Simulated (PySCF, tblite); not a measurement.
# C₂₂H₁₄S: electronic excitations, NMR shifts, part 2 of 2

tblite 0.8.0 and PySCF 2.14.0. Atoms count from 0. Earlier steps stand in the parts before.

## Step 4: NMR shifts: GIAO PBE0/pcSseg-1

What the job is given:

```
{"job": {"kind": "nmr", "xc": "PBE0", "basis": "pcSseg-1", "pop": false}, "charge": 0, "multiplicity": 1}
C     -0.301621     3.115753    -1.434637
C     -1.037904     3.851508    -0.563831
S     -2.000164     2.863827     0.459230
C     -1.386628     1.417433    -0.287128
C     -1.887019     0.104032     0.092687
C     -3.235955    -0.025203     0.373008
C     -3.835126    -1.275303     0.507794
C     -3.102687    -2.403565     0.247699
C     -1.727603    -2.314718    -0.028224
C     -0.998247    -3.465455    -0.429069
C      0.300720    -3.363791    -0.802949
C      1.017573    -2.156953    -0.593039
C      2.396838    -2.073359    -0.921180
C      3.111201    -0.952205    -0.654032
C      2.538335     0.096083     0.113611
C      3.316107     1.178778     0.560172
C      2.796398     2.111594     1.417299
C      1.495847     1.953049     1.905313
C      0.707910     0.924477     1.458534
C      1.176916     0.014441     0.493785
C      0.364682    -1.044803    -0.033821
C     -1.070188    -1.059490     0.032589
C     -0.501919     1.729361    -1.280375
H      0.361769     3.543453    -2.165348
H     -1.086294     4.917110    -0.459210
H     -3.842466     0.866420     0.442774
H     -4.886111    -1.342665     0.745742
H     -3.572613    -3.376063     0.235294
H     -1.523736    -4.407417    -0.489432
H      0.831164    -4.213776    -1.208782
H      2.857419    -2.921535    -1.408592
H      4.145265    -0.866239    -0.955652
H      4.344054     1.244692     0.233130
H      3.399208     2.942415     1.753664
H      1.116244     2.640621     2.646841
H     -0.273543     0.782343     1.884218
H     -0.014977     0.987003    -1.887519
```

Level: GIAO PBE0/pcSseg-1 NMR shielding, non-relativistic, gas phase.

Output:

```text
start: PBE on a coarse grid of 32028 points
cycle   1  E = -1243.2167419849  dE =  4.037e+00  |g| = 8.519e-01  |ddm| = 7.379e+00
cycle   2  E = -1242.9162606385  dE =  3.005e-01  |g| = 1.335e+00  |ddm| = 3.288e+00
cycle   3  E = -1243.3776293382  dE = -4.614e-01  |g| = 3.907e-01  |ddm| = 2.548e+00
cycle   4  E = -1243.4222158778  dE = -4.459e-02  |g| = 8.884e-02  |ddm| = 6.857e-01
cycle   5  E = -1243.4233382339  dE = -1.122e-03  |g| = 6.047e-02  |ddm| = 1.954e-01
cycle   6  E = -1243.4242995353  dE = -9.613e-04  |g| = 2.073e-02  |ddm| = 1.013e-01
cycle   7  E = -1243.4244026088  dE = -1.031e-04  |g| = 1.002e-02  |ddm| = 3.573e-02
cycle   8  E = -1243.4244241113  dE = -2.150e-05  |g| = 3.112e-03  |ddm| = 1.528e-02
final grid: 294217 points
cycle   9  E = -1243.7085105668  dE = -1.291e-02  |g| = 5.384e-02  |ddm| = 7.408e-01
cycle  10  E = -1243.7082607258  dE =  2.498e-04  |g| = 5.996e-02  |ddm| = 1.424e-01
cycle  11  E = -1243.7091225486  dE = -8.618e-04  |g| = 2.341e-02  |ddm| = 1.340e-01
cycle  12  E = -1243.7092667426  dE = -1.442e-04  |g| = 5.805e-03  |ddm| = 3.879e-02
cycle  13  E = -1243.7092752993  dE = -8.557e-06  |g| = 1.982e-03  |ddm| = 9.467e-03
cycle  14  E = -1243.7092774513  dE = -2.152e-06  |g| = 8.212e-04  |ddm| = 4.042e-03
cycle  15  E = -1243.7092748743  dE =  2.577e-06  |g| = 2.855e-04  |ddm| = 1.437e-03
cycle  16  E = -1243.7092747044  dE =  1.699e-07  |g| = 6.322e-05  |ddm| = 5.168e-04
converged SCF energy = -1243.7092747044

GIAO shielding tensors (ppm)
atom      isotropic    diamagn.    paramagn.     s11        s22        s33       span
  0 C       54.645     253.815    -199.169    -27.863     41.078    150.721    178.584
  1 C       55.522     264.491    -208.968    -31.803     52.645    145.726    177.529
  2 S      289.255    1059.306    -770.051    170.996    299.198    397.571    226.575
  3 C       29.815     263.919    -234.104    -42.140     11.659    119.926    162.066
  4 C       47.994     252.484    -204.489    -40.044     22.341    161.686    201.730
  5 C       50.978     247.546    -196.568    -46.740     42.147    157.528    204.268
  6 C       55.197     255.407    -200.211    -53.081     43.626    175.046    228.128
  7 C       54.014     247.589    -193.576    -44.466     47.178    159.329    203.795
  8 C       49.203     255.000    -205.797    -26.464    -15.020    189.094    215.558
  9 C       53.798     251.064    -197.265    -46.091     50.525    156.960    203.052
 10 C       54.239     249.933    -195.694    -44.724     50.397    157.044    201.768
 11 C       51.213     256.135    -204.923    -27.730     -5.446    186.813    214.543
 12 C       55.369     250.710    -195.341    -43.384     52.888    156.603    199.987
 13 C       52.607     250.684    -198.077    -47.028     47.309    157.540    204.567
 14 C       51.894     253.978    -202.084    -23.747    -12.538    191.968    215.715
 15 C       55.336     248.028    -192.693    -44.332     47.770    162.569    206.902
 16 C       55.691     255.533    -199.841    -52.338     41.230    178.181    230.519
 17 C       56.415     253.253    -196.838    -53.160     43.188    179.218    232.379
 18 C       50.306     250.275    -199.968    -50.338     25.382    175.876    226.214
 19 C       53.248     255.379    -202.131    -28.306     -3.414    191.466    219.773
 20 C       56.244     249.647    -193.404    -18.154      4.096    182.789    200.943
 21 C       56.827     247.860    -191.034    -17.274      1.841    185.913    203.187
 22 C       52.267     249.229    -196.962    -23.932     25.697    155.035    178.967
 23 H       25.451      30.950      -5.499     22.002     26.306     28.044      6.042
 24 H       24.871      30.607      -5.736     21.232     24.429     28.951      7.719
 25 H       23.543      33.439      -9.896     16.050     23.059     31.522     15.472
 26 H       23.647      27.876      -4.229     18.851     25.312     26.779      7.928
 27 H       23.461      30.942      -7.480     17.928     24.833     27.623      9.695
 28 H       23.436      31.287      -7.850     17.585     24.946     27.777     10.192
 29 H       23.485      31.471      -7.986     17.570     25.111     27.772     10.202
 30 H       23.537      31.873      -8.336     17.630     25.240     27.741     10.111
 31 H       23.510      31.586      -8.076     17.950     24.936     27.642      9.692
 32 H       23.660      31.194      -7.534     18.170     25.182     27.628      9.458
 33 H       24.081      28.800      -4.719     19.614     25.720     26.910      7.296
 34 H       24.284      31.508      -7.224     19.927     24.035     28.891      8.964
 35 H       23.254      34.483     -11.229     17.976     22.722     29.063     11.087
 36 H       26.096      33.609      -7.513     21.093     25.014     32.182     11.089
```

Run time: 61 s. Hardware: 2 threads of Arm Neoverse V2, shared host; peak memory 1.6 GiB.

Shifts follow as δ = σ(reference) − σ, with reference shieldings (ppm) from runs at the same level and on the same kind of geometry: 1H TMS 31.72, 13C TMS 186.9, 33S CS2 504. The references are single molecules in the gas phase.

```csv
atoms,environment,σ (ppm),δ (ppm),δ scaled to CDCl3
C3,substituted aromatic carbon next to the ring sulfur,29.8,157.1,147.0
C4,substituted aromatic carbon,48.0,138.9,133.7
C8,ring-fusion aromatic carbon,49.2,137.7,132.5
C18,aromatic CH,50.3,136.6,131.4
C5,aromatic CH,51.0,135.9,130.8
C11,ring-fusion aromatic carbon,51.2,135.7,130.5
C14,ring-fusion aromatic carbon,51.9,135.0,129.9
C22,aromatic CH,52.3,134.7,129.5
C13,aromatic CH,52.6,134.3,129.2
C19,ring-fusion aromatic carbon,53.2,133.7,128.6
C9,aromatic CH,53.8,133.1,128.0
C7,aromatic CH,54.0,132.9,127.8
C10,aromatic CH,54.2,132.7,127.6
C0,aromatic CH,54.6,132.3,127.2
C6,aromatic CH,55.2,131.7,126.7
C15,aromatic CH,55.3,131.6,126.5
C12,aromatic CH,55.4,131.6,126.5
C1,aromatic CH next to the ring sulfur,55.5,131.4,121.9
C16,aromatic CH,55.7,131.2,126.2
C20,ring-fusion aromatic carbon,56.2,130.7,125.6
C17,aromatic CH,56.4,130.5,125.5
C21,ring-fusion aromatic carbon,56.8,130.1,125.1
H35,hydrogen on an aromatic CH,23.25,8.46,8.08
H28,hydrogen on an aromatic CH,23.44,8.28,7.91
H27,hydrogen on an aromatic CH,23.46,8.26,7.89
H29,hydrogen on an aromatic CH,23.48,8.23,7.87
H31,hydrogen on an aromatic CH,23.51,8.21,7.84
H30,hydrogen on an aromatic CH,23.54,8.18,7.82
H25,hydrogen on an aromatic CH,23.54,8.17,7.81
H26,hydrogen on an aromatic CH,23.65,8.07,7.71
H32,hydrogen on an aromatic CH,23.66,8.06,7.70
H33,hydrogen on an aromatic CH,24.08,7.64,7.30
H34,hydrogen on an aromatic CH,24.28,7.43,7.11
H24,hydrogen on an aromatic CH next to the ring sulfur,24.87,6.85,6.56
H23,hydrogen on an aromatic CH,25.45,6.27,6.01
H36,hydrogen on an aromatic CH,26.10,5.62,5.40
S2,aromatic ring sulfur,289,214,–
```

The scaled column applies a straight-line fit of computed shieldings to shifts measured in CDCl3, with any fitted terms for Cl, Br or S neighbours (root-mean-square error 0.16 ppm for H, 1.9 ppm for C).

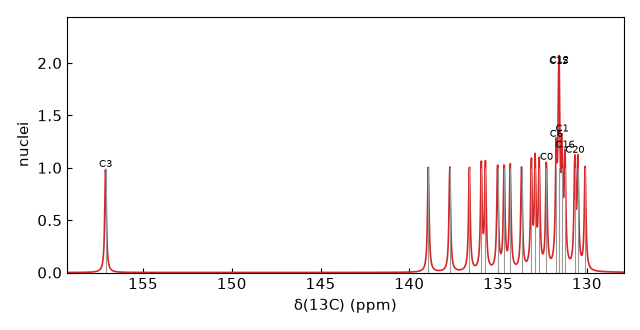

13C lines at the computed shifts, without couplings. Lines are broadened to a width of 0.11 ppm (Lorentzian).

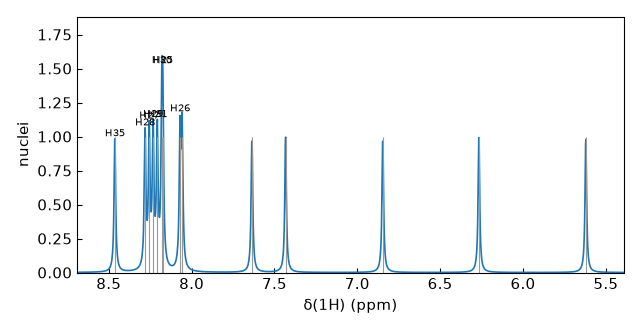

1H lines at the computed shifts, without couplings. Lines are broadened to a width of 0.01 ppm (Lorentzian).

Ring of atoms C0, C1, S2, C3, C22: NICS(0) -12.2, NICS(1) -11.0, NICS(1)zz -26.9 ppm (means of both faces).

Ring of atoms C4, C5, C6, C7, C8, C21: NICS(0) -7.7, NICS(1) -10.5, NICS(1)zz -25.9 ppm (means of both faces; NICS(1) differs between them: -11.5 and -9.4).

Ring of atoms C8, C9, C10, C11, C20, C21: NICS(0) -6.2, NICS(1) -9.6, NICS(1)zz -22.6 ppm (means of both faces).

## Step 5: Outcome

The summary covers parts 1 to 2.

```
                                quantity                                                                                                          value
            lowest singlet (PBE0/6-31G*)                                                                                    3.61 eV (344 nm), f = 0.053
brightest single state of those computed                                                                                    state 6, 4.51 eV, f = 0.200
                          lowest triplet                                                                                                        2.60 eV
   surface potential, least and greatest                                                                                             -0.93 V and 0.96 V
  13C shifts against TMS (PBE0/pcSseg-1)  157.1, 138.9, 137.7, 136.6, 135.9, 135.7, 135.0, 134.7, 134.3, 133.7, 133.1, 132.9, 132.7, 132.3 ppm and more
   1H shifts against TMS (PBE0/pcSseg-1)                         8.46, 8.28, 8.26, 8.23, 8.21, 8.18, 8.17, 8.07, 8.06, 7.64, 7.43, 6.85, 6.27, 5.62 ppm
  33S shifts against CS2 (PBE0/pcSseg-1)                                                                                                        214 ppm
```

The first singlet state (HOMO→LUMO 0.67, HOMO−2→LUMO 0.21) lies at 3.61 eV and is bright; of the 6 states computed, the strongest absorption comes from state 6 at 4.51 eV (the last computed, so partners may be missing). The lowest triplet lies 1.01 eV below the lowest singlet. At PBE0/6-31G*, counted by nearest atom on the grid, the HOMO lies on 5 C atoms about 9 % each; C5, C13, C22 about 6 % each, the LUMO on C4, C7, C20 about 10 % each; C9, C11, C13 about 7 % each. NICS(1)zz of -27 ppm above the planar ring from C0 marks a diatropic (aromatic) ring current.
